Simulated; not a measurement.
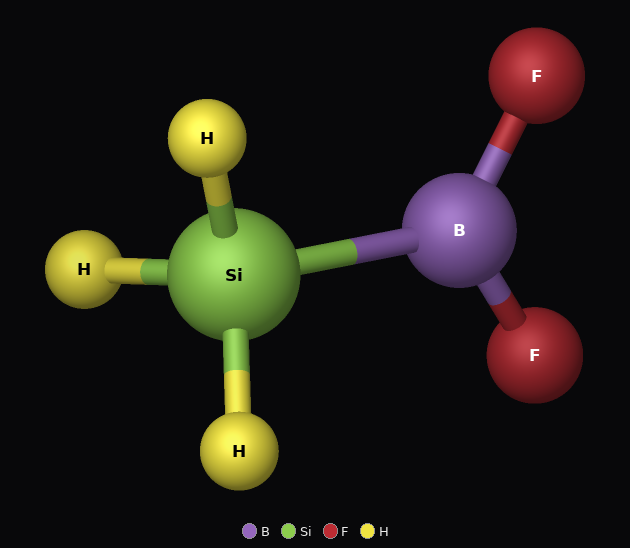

Ball-and-stick drawing of a structure.

The computed structure is the end point of a PBE0-D4/def2-TZVP optimisation.

What is the molecular formula?

Answer. BF2H3Si, 7 atoms: 1 boron, 2 fluorine, 3 hydrogen and 1 silicon.

How many bonds of each kind are drawn?

Answer. 3 Si–H, 2 B–F, 1 B–Si. Sticks follow a distance rule.

More results for the same structure follow; atom numbers are the same in all pictures, views and colours differ.

Vibrations

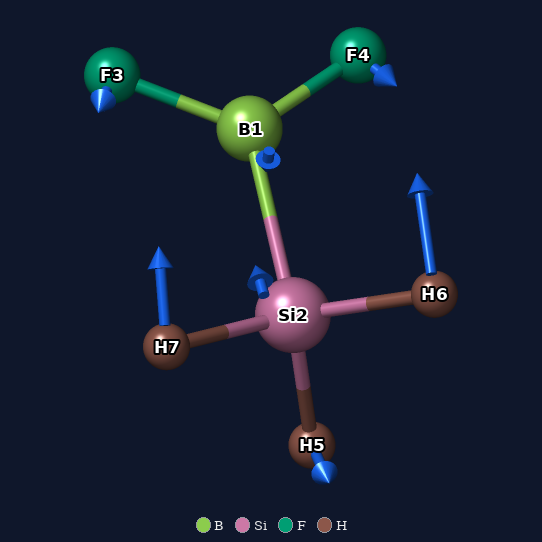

The arrows show one normal mode. Harmonic vibrations computed with RKS PBE0-D4/def2-TZVP at a stationary point of the same level.

At what wavenumber does it lie?

Answer. 374 cm⁻¹; it is mode 4 of 15 counted from the lowest.

Dipole moment

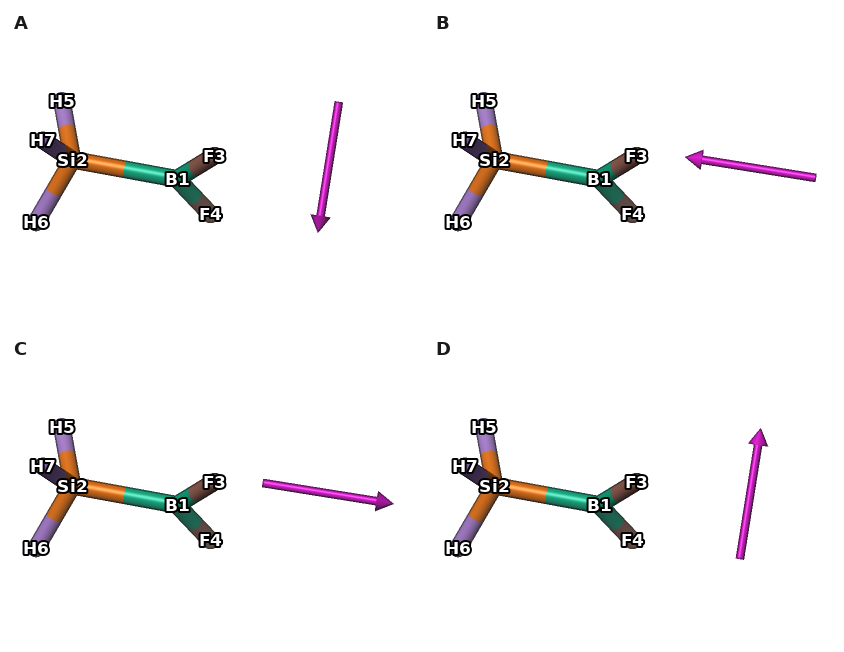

The same molecule four times, each with an arrow. Level of theory: RKS PBE0-D4/def2-TZVP.

Which arrow points along the dipole moment, from the negative to the positive end?

Answer. B. The dipole moment is 0.93 D; it points from the side of F3, F4 to the side of H6, H7 (the outermost atoms at the two ends).

Charges

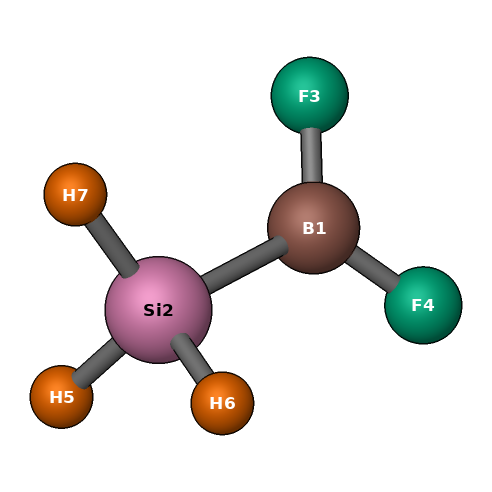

The questions are on Mulliken charges. Method: RKS PBE0-D4/def2-TZVP.

List the Mulliken charges.

| atom | value (e) |
| --- | --- |
| B1 | 0.48 |
| Si2 | −0.02 |
| F3 | −0.22 |
| F4 | −0.22 |
| H5 | −0.01 |
| H6 | −0.01 |
| H7 | −0.01 |

Mulliken values depend strongly on the basis set and can even reverse the polarity of a bond.

Wall time of the runs with 7 atoms in the input: PBE0-D4/def2-TZVP relaxation, 8 s; PBE0-D4/def2-TZVP vibrational analysis, 42 s. They ran on 4 threads (processor not recorded). This isn't a like-for-like benchmark. The program was a development build.
